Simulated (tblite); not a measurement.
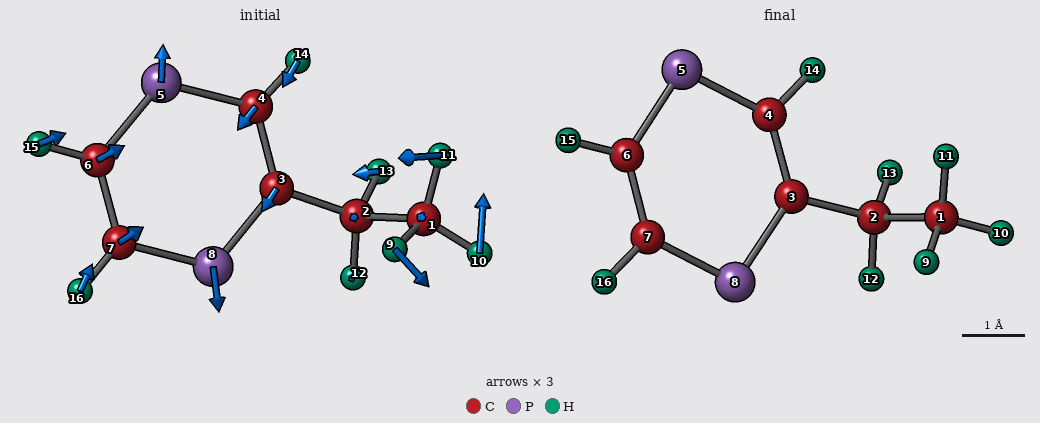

The structure of C6H8P2 before (left) and after (right) a relaxation, at one scale. The blue arrows give the displacements, magnified 3 times.

The picture is a ball-and-stick view, seen at a tilt.

Method: GFN2-xTB geometry optimisation, gas phase (tblite). 

> Summarise the run.

H10 moves most after the best rigid fit: 0.33 Å. Largest moves by element: H 0.33 Å, P 0.26 Å, C 0.18 Å. Some distances before and after: P5–P8 3.094 → 3.548 Å, C2–H13 1.133 → 1.092 Å, C1–H10 1.112 → 1.087 Å, C1–C2 1.517 → 1.529 Å. Bond angles that change, for instance: C4–P5–C6 120.9° → 102.3°, C3–P8–C7 120.4° → 102.9°, C3–C4–P5 117.3° → 130.3°. The energy falls by 27.6 kcal/mol in 46 geometry steps.

Cost: the GFN2-xTB geometry optimisation behind this (16 atoms in its input) took 0.27 s of wall time on one thread of Arm Neoverse V2, with a peak memory of 0.18 GiB. The host was shared with other jobs, which can slow a run.
